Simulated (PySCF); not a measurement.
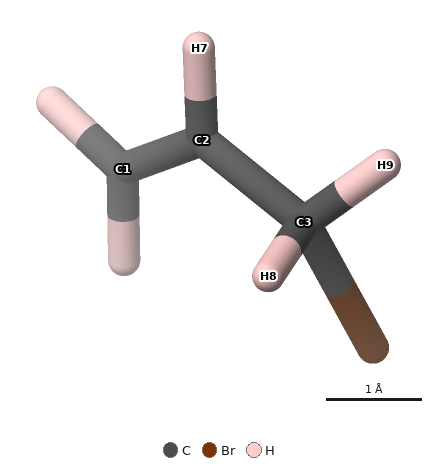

The starting structure (stick view, seen at a tilt; atoms are numbered from 1 in the order of the input).

# Geometry relaxation of C₃H₅Br

The run: geometry relaxation of C₃H₅Br. Method and program: PBE0-D3(BJ)/def2-SVP geometry optimisation from a GFN2-xTB Hessian, gas phase (PySCF 2.14.0).

The input
```
{"job": {"kind": "geom", "xc": "PBE0", "basis": "def2-SVP", "d3": "d3bj", "grid": 1, "maxiter": 40}, "charge": 0, "multiplicity": 1}
C      1.343566     0.307220    -0.233562
C      0.354723    -0.239341     0.444210
C     -1.097407    -0.200951     0.107965
Br    -1.485758    -0.033919    -1.796250
H      2.363791     0.220898     0.096271
H      1.180295     0.861807    -1.142677
H      0.546726    -0.792566     1.356395
H     -1.581537     0.651574     0.589096
H     -1.592927    -1.117127     0.436246
```

The first line tells a small driver script what to run in PySCF; the rest is the geometry in Å.

Run on 1 CPU thread, shared host.

Run as:
```bash
OMP_NUM_THREADS=1 python <driver script> task.json out
```

What the program printed
```
step      E/eV     max force
  0    -73215.48356   0.7562
  1    -73215.53394   0.2076
  2    -73215.53382   0.5228
  3    -73215.54787   0.3741
  4    -73215.55225   0.0885
  5    -73215.55467   0.1669
  6    -73215.55564   0.0283
  7    -73215.55588   0.0175
```

Trajectory as extended XYZ (Å, eV, eV/Å), 8 frames, from step=0 to step=7
```
9
Properties=species:S:1:pos:R:3:forces:R:3 step=0 energy=-73215.48356
C     1.3436    0.3072   -0.2336    0.3060   0.1670  -0.0920
C     0.3547   -0.2393    0.4442   -0.7190  -0.2340   0.0080
C    -1.0974   -0.2010    0.1080    0.1570  -0.0220  -0.3190
Br   -1.4858   -0.0339   -1.7962   -0.0210   0.0610   0.1190
H     2.3638    0.2209    0.0963    0.5830  -0.0500   0.2880
H     1.1803    0.8618   -1.1427   -0.1840   0.2120  -0.5690
H     0.5467   -0.7926    1.3564    0.2480  -0.1860   0.4250
H    -1.5815    0.6516    0.5891   -0.2270   0.1800   0.1040
H    -1.5929   -1.1171    0.4362   -0.1420  -0.1280   0.0350
9
Properties=species:S:1:pos:R:3:forces:R:3 step=1 energy=-73215.53394
C     1.3579    0.2851   -0.2527    0.0710   0.0590  -0.1800
C     0.3490   -0.2211    0.4513    0.0060  -0.0720   0.1630
C    -1.1009   -0.2157    0.0991   -0.1540   0.0650   0.1010
Br   -1.4987    0.0985   -1.7779    0.0150   0.0150   0.0760
H     2.3815    0.2427    0.1301   -0.0390   0.0140  -0.0210
H     1.1977    0.7470   -1.2376    0.0190  -0.1100   0.1750
H     0.5532   -0.6872    1.4305   -0.0260   0.1120  -0.1460
H    -1.6317    0.5822    0.6525    0.0670  -0.1600  -0.0930
H    -1.5766   -1.1738    0.3623    0.0410   0.0770  -0.0750
9
Properties=species:S:1:pos:R:3:forces:R:3 step=2 energy=-73215.53382
C     1.3642    0.2523   -0.2763   -0.1380   0.0300  -0.0750
C     0.3447   -0.1813    0.4700    0.1190  -0.0640   0.1140
C    -1.1028   -0.2244    0.1000   -0.3000   0.0430   0.2240
Br   -1.4919    0.2332   -1.7588    0.0060  -0.0740   0.2730
H     2.3817    0.2420    0.1271   -0.0490   0.0140  -0.0660
H     1.2156    0.6329   -1.3047    0.0300  -0.1890   0.4300
H     0.5314   -0.5584    1.5001   -0.0270   0.1890  -0.4420
H    -1.6824    0.4985    0.7234    0.2170  -0.3500  -0.3220
H    -1.5289   -1.2373    0.2769    0.1430   0.4000  -0.1360
9
Properties=species:S:1:pos:R:3:forces:R:3 step=3 energy=-73215.54787
C     1.3639    0.2556   -0.2712   -0.1960  -0.0780   0.3090
C     0.3454   -0.1889    0.4700    0.1200   0.0670  -0.2450
C    -1.1044   -0.2199    0.1032    0.1300  -0.0630  -0.0230
Br   -1.4895    0.1983   -1.7503   -0.0280   0.0140  -0.0210
H     2.3841    0.2415    0.1218   -0.0270  -0.0090  -0.0310
H     1.2027    0.6567   -1.2730    0.0050  -0.0130  -0.0910
H     0.5431   -0.5834    1.4743    0.0010   0.0120   0.0470
H    -1.6734    0.5114    0.6930   -0.0400   0.0200   0.0700
H    -1.5405   -1.2136    0.2899    0.0360   0.0510  -0.0150
9
Properties=species:S:1:pos:R:3:forces:R:3 step=4 energy=-73215.55225
C     1.3647    0.2526   -0.2681   -0.0290  -0.0100  -0.0830
C     0.3447   -0.1838    0.4670   -0.0110   0.0280   0.0510
C    -1.1015   -0.2221    0.0993    0.0160   0.0160   0.0030
Br   -1.5031    0.2278   -1.7440    0.0050   0.0030   0.0050
H     2.3831    0.2433    0.1260    0.0060   0.0020   0.0070
H     1.2120    0.6241   -1.2870    0.0140  -0.0250   0.0540
H     0.5349   -0.5521    1.4853   -0.0110   0.0150  -0.0300
H    -1.6778    0.4900    0.7097    0.0060  -0.0220   0.0110
H    -1.5256   -1.2221    0.2695    0.0040  -0.0080  -0.0170
9
Properties=species:S:1:pos:R:3:forces:R:3 step=5 energy=-73215.55467
C     1.3669    0.2365   -0.2761   -0.0340  -0.0020  -0.0430
C     0.3415   -0.1617    0.4741    0.0340   0.0090   0.0400
C    -1.1005   -0.2237    0.0985   -0.1340   0.0040   0.0870
Br   -1.5074    0.2864   -1.7293    0.0060  -0.0110   0.0400
H     2.3828    0.2397    0.1248    0.0060   0.0010   0.0000
H     1.2227    0.5683   -1.3105    0.0010  -0.0290   0.0800
H     0.5236   -0.4884    1.5095   -0.0020   0.0250  -0.0780
H    -1.7010    0.4460    0.7409    0.0840  -0.1030  -0.1010
H    -1.4971   -1.2455    0.2258    0.0400   0.1060  -0.0260
9
Properties=species:S:1:pos:R:3:forces:R:3 step=6 energy=-73215.55564
C     1.3662    0.2345   -0.2763    0.0030   0.0000  -0.0060
C     0.3411   -0.1599    0.4753    0.0060   0.0020   0.0040
C    -1.1008   -0.2243    0.0990   -0.0240   0.0120   0.0090
Br   -1.5078    0.2914   -1.7263    0.0020  -0.0090   0.0200
H     2.3824    0.2404    0.1249   -0.0040  -0.0020  -0.0050
H     1.2213    0.5622   -1.3101    0.0000  -0.0100   0.0220
H     0.5239   -0.4827    1.5098    0.0010   0.0080  -0.0180
H    -1.7001    0.4407    0.7400    0.0060  -0.0220  -0.0160
H    -1.4947   -1.2447    0.2215    0.0110   0.0210  -0.0100
9
Properties=species:S:1:pos:R:3:forces:R:3 step=7 energy=-73215.55588
C     1.3671    0.2312   -0.2772   -0.0160  -0.0050   0.0050
C     0.3403   -0.1539    0.4769    0.0040   0.0050  -0.0070
C    -1.1011   -0.2234    0.0991   -0.0040  -0.0050   0.0090
Br   -1.5093    0.3026   -1.7212   -0.0040   0.0020  -0.0090
H     2.3830    0.2371    0.1234    0.0100   0.0000   0.0060
H     1.2231    0.5504   -1.3127   -0.0030   0.0020  -0.0100
H     0.5223   -0.4681    1.5134    0.0020  -0.0030   0.0090
H    -1.7072    0.4296    0.7450    0.0050  -0.0060  -0.0030
H    -1.4867   -1.2480    0.2110    0.0060   0.0100   0.0000
```

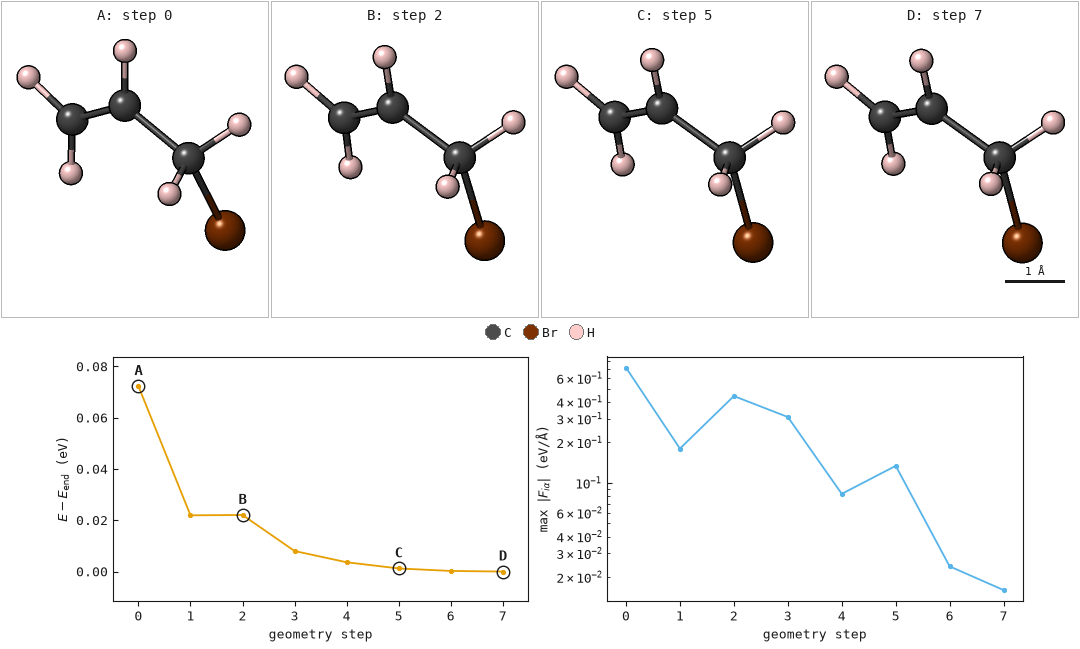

Frames of the relaxation (ball-and-stick view, seen at a tilt) above the curves, on which the letters mark them (steps are counted from 0).

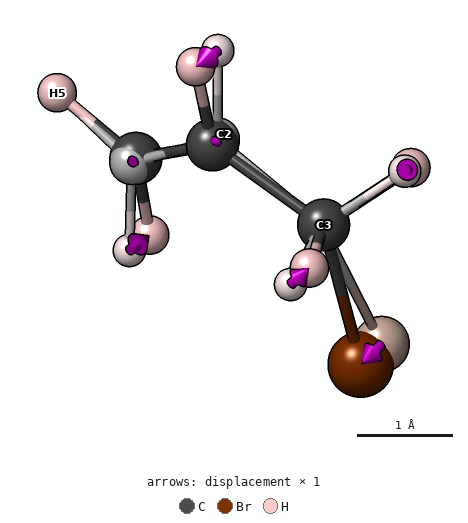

Start (faint) and end (solid) with the displacements as pink arrows, at true length (ball-and-stick view, seen at a tilt). The two geometries are laid on each other by the best rigid fit. H7 moves most after the best rigid fit: 0.36 Å. Largest moves by element: H 0.36 Å, Br 0.34 Å, C 0.09 Å. Distances before and after: C1–H5 1.076 → 1.092 Å, C2–H7 1.084 → 1.098 Å, C1–C2 1.318 → 1.331 Å, C3–Br4 1.951 → 1.938 Å. After 7 geometry steps the energy has fallen by 0.072 eV. Largest force component: 0.72 eV/Å at the start, 0.016 eV/Å at the end. (Atoms are counted from 1 in the order of the input.)

Summary

| quantity | value |
| --- | --- |
| outcome | converged |
| total energy | −2690.622074 hartree |
| wall time | 35 s |
| peak memory | 0.4 GiB |

Hardware used: one thread of Intel Xeon Platinum 8259CL. The machine was shared with other jobs.
